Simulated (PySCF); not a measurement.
**UCCSDT/STO-3G run of CHCl (SMILES [CH]Cl)**

Aim: the vertical triplet–singlet gap of CHCl at UCCSDT/STO-3G, from 2 runs. The job is set up through a Python script.

Program for the calculation: PySCF 2.14.0.

11 further runs of the same task are left out: 1 that didn't finish, 10 set aside as unsound or not needed.

## (1) The molecule

CHCl has 3 atoms, charge 0, and is taken as a triplet. As SMILES, `[CH]Cl`. The shape is that of a GFN2-xTB optimisation.

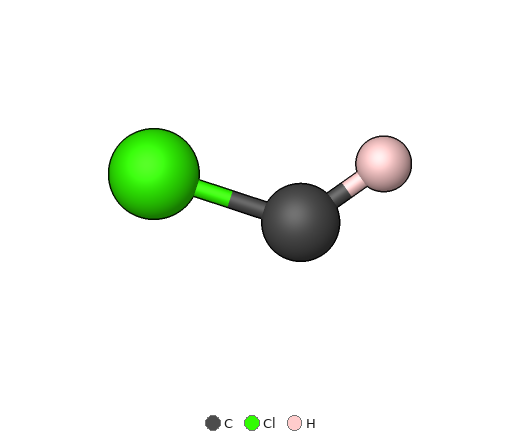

The structure, seen from a chosen angle (carbon dark grey, chlorine green, hydrogen pink).

## (2) A single-point energy at UCCSDT/STO-3G

input.py

```python
from pyscf import gto, cc

system = gto.M(
    atom='''
C     -0.414587    -0.653675    -0.293134
Cl     2.203458    -0.038456     1.203321
H     -1.788871     0.692131    -0.910187
''',
    spin=2,
    basis='sto-3g',
    verbose=3,
    charge=0,
    unit='bohr',
    max_memory=1860,
)

myscf = system.UHF()
myscf.conv_tol = 1e-10
myscf.kernel()
if not myscf.converged:
    myscf = myscf.newton().run(myscf.mo_coeff, myscf.mo_occ)

mycc = cc.CCSDT(myscf, frozen=6)
mycc.kernel()
e_final = mycc.e_tot
print('E(%s) = %.9f' % ('CCSDT', e_final))
```

Command:

```bash
OMP_NUM_THREADS=1 python input.py
```

Output:

```text
WARN: HOMO 0.0299522789801241 >= LUMO -0.0941524991637053

converged SCF energy = -492.434155186274  <S^2> = 2.0137007  2S+1 = 3.0091199
_make_eris_incore_UCCSDT

WARN: A large `blksize_v_aaa` is being used, which may cause large memory consumption
      for storing contraction intermediates. If memory is sufficient, consider using
      `pyscf.cc.uccsdt_highm.UCCSDT` instead.

WARN: A large `blksize_v_aab` is being used, which may cause large memory consumption
      for storing contraction intermediates. If memory is sufficient, consider using
      `pyscf.cc.uccsdt_highm.UCCSDT` instead.

UCCSDT converged
E(UCCSDT) = -492.4781272197197   E_corr = -0.04397203344565538
E_corr(same-spin) = -0.00472875734663789
E_corr(oppo-spin) = -0.0392432760990175
E(CCSDT) = -492.478127220
```

Run time: 0.74 s. Hardware: 1 thread of Arm Neoverse V2, shared host; peak memory 0.12 GiB.

## (3) The singlet at the same level

run.py

```python
from pyscf import gto, cc

mol = gto.Mole()
mol.atom = [
    ('C', (-0.219390, -0.345910, -0.155120)),
    ('Cl', (1.166020, -0.020350, 0.636770)),
    ('H', (-0.946630, 0.366260, -0.481650)),
]
mol.verbose = 3
mol.max_memory = 1860
mol.charge = 0
mol.basis = 'sto-3g'
mol.build()

myscf = mol.RHF()
myscf.conv_tol = 1e-10
myscf.kernel()
if not myscf.converged:
    myscf = myscf.newton().run(myscf.mo_coeff, myscf.mo_occ)

mycc = cc.CCSDT(myscf, frozen=6)
mycc.kernel()
energy = mycc.e_tot
print('Final energy', energy)
```

Command:

```bash
OMP_NUM_THREADS=1 python run.py
```

Output:

```text
converged SCF energy = -492.364666712196
_make_eris_incore_RCCSDT

WARN: A large `blksize` is being used, which may cause large memory consumption
      for storing contraction intermediates. If memory is sufficient, consider using
      `pyscf.cc.rccsdt_highm.RCCSDT` instead.

WARN: A large `blksize_oovv` is being used, which may cause large memory consumption
      for storing contraction intermediates. If memory is sufficient, consider using
      `pyscf.cc.rccsdt_highm.RCCSDT` instead.

WARN: A large `blksize_oooo` is being used, which may cause large memory consumption
      for storing contraction intermediates. If memory is sufficient, consider using
      `pyscf.cc.rccsdt_highm.RCCSDT` instead.

RCCSDT converged
E(RCCSDT) = -492.4337647743669   E_corr = -0.06909806217079943
E_corr(same-spin) = -0.00701296170084852
E_corr(oppo-spin) = -0.0620851004699509
Final energy -492.43376477436686
```

Wall time 0.72 s (1 thread of Arm Neoverse V2, shared host); peak memory 0.12 GiB.

## (4) Results

Level: UCCSDT/STO-3G, 6 core orbitals frozen.

| quantity | value |
| --- | --- |
| triplet: total energy | -492.47813 Eh |
| triplet: dipole moment (Hartree–Fock density) | 1.42 D |
| triplet: HOMO energy (Hartree–Fock orbitals) (highest over α and β) | -8.90 eV |
| triplet: LUMO energy (Hartree–Fock orbitals) (lowest over α and β) | 7.09 eV |
| triplet: correlation energy (6 core orbitals frozen) | -44.0 mEh |
| triplet: ⟨S²⟩ of the reference determinant | 2.014 |
| triplet: T1 diagnostic | 0.010 |
| singlet: total energy | -492.43376 Eh |
| singlet: dipole moment (Hartree–Fock density) | 1.75 D |
| singlet: HOMO energy (Hartree–Fock orbitals) | -7.55 eV |
| singlet: LUMO energy (Hartree–Fock orbitals) | 5.46 eV |
| singlet: HOMO–LUMO gap (Hartree–Fock orbitals) | 13.00 eV |
| singlet: correlation energy (6 core orbitals frozen) | -69.1 mEh |
| singlet: T1 diagnostic | 0.016 |
| vertical energy of the singlet above the triplet | 1.207 eV |

In words: At this shape the singlet lies 1.21 eV (28 kcal/mol) above the triplet. In a minimal basis such a difference can be off by several eV, whatever the method. Mulliken charges (triplet) of the mean-field density run from -0.09 on Cl2 to +0.09 on H3; they depend strongly on the basis. Mulliken charges (singlet) of the mean-field density run from -0.06 on Cl2 to +0.08 on H3.
